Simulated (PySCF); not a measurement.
**C2H2S (ethynethiol) at HF/3-21G**

What is the vertical ionisation energy of C2H2S (ethynethiol) at HF/3-21G? Input form: a Python script.

The results are computed with PySCF 2.14.0.

2 further runs of the same task are left out: 2 set aside as unsound or not needed. Runs told in other sessions of the task aren't counted.

## Step 1: The structure to begin with

C2H2S: 5 atoms, total charge 0, spin state singlet. SMILES: `C#CS`. Geometry: relaxed at PBE0-D4/def2-TZVP.

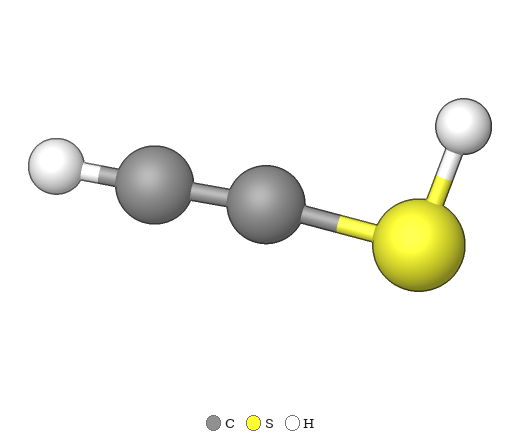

Viewed from a chosen angle; carbon grey, sulfur yellow, hydrogen white.

## Step 2: A single-point energy at HF/3-21G

calc.py

```python
# C#CS
from pyscf import gto

molecule = gto.M(
    atom='''
C       -1.196800      -0.342000       0.001900
C        0.000700      -0.223700       0.026100
S        1.678900      -0.197600       0.083400
H       -2.256800      -0.433400      -0.021800
H        1.823900       1.123100      -0.131000
''',
    verbose=3,
    max_memory=1860,
    basis='3-21g',
)

mf = molecule.RHF()
mf.conv_tol = 1e-10
mf.kernel()
if not mf.converged:
    mf = mf.newton().run(mf.mo_coeff, mf.mo_occ)

etot = mf.e_tot
print('Final energy', etot)
```

Run with:

```
$ OMP_NUM_THREADS=1 python calc.py
```

The log of the run:

```text
converged SCF energy = -471.943894319222
Final energy -471.9438943192223
```

It took 0.71 s on 1 thread of Arm Neoverse V2, shared host; peak memory 0.12 GiB.

## Step 3: The doublet cation

input.py

```python
from pyscf import gto, scf

mol = gto.Mole()
mol.atom = [
    ('C', (-1.196800, -0.342000, 0.001900)),
    ('C', (0.000700, -0.223700, 0.026100)),
    ('S', (1.678900, -0.197600, 0.083400)),
    ('H', (-2.256800, -0.433400, -0.021800)),
    ('H', (1.823900, 1.123100, -0.131000)),
]
mol.max_memory = 1860
mol.charge = 1
mol.spin = 1
mol.verbose = 3
mol.basis = '3-21g'
mol.build()

myscf = scf.UHF(mol)
myscf.conv_tol = 1e-10
myscf.kernel()
if not myscf.converged:
    myscf = myscf.newton().run(myscf.mo_coeff, myscf.mo_occ)

e_final = myscf.e_tot
print('E(%s) = %.9f' % ('HF', e_final))
```

Run with:

```
$ OMP_NUM_THREADS=1 python input.py
```

The log of the run:

```text
converged SCF energy = -471.624754632415  <S^2> = 0.90577895  2S+1 = 2.1501432
E(HF) = -471.624754632
```

Wall time 0.6 s (1 thread of Arm Neoverse V2, shared host); peak memory 0.1 GiB.

## Step 4: Summary of results

At HF/3-21G:

```
                                          quantity          value
                       singlet C2H2S: total energy  -471.94389 Eh
                      singlet C2H2S: dipole moment         1.36 D
                        singlet C2H2S: HOMO energy       -9.60 eV
                        singlet C2H2S: LUMO energy        4.21 eV
                      singlet C2H2S: HOMO–LUMO gap       13.82 eV
                      doublet cation: total energy  -471.62475 Eh
doublet cation: HOMO energy (highest over α and β)      -18.17 eV
 doublet cation: LUMO energy (lowest over α and β)       -7.84 eV
                              doublet cation: ⟨S²⟩          0.906
vertical ionisation energy (to the doublet cation)       8.684 eV
```

What this shows: The vertical ionisation energy comes to 8.68 eV (200 kcal/mol). The negative HOMO energy of the first species, 9.60 eV, lies 0.92 eV above that difference. ⟨S²⟩ (doublet cation) is 0.91 where a pure doublet has 0.75: the reference is spin-contaminated. Mulliken charges (doublet cation) run from -0.46 on C2 to +1.01 on S3.
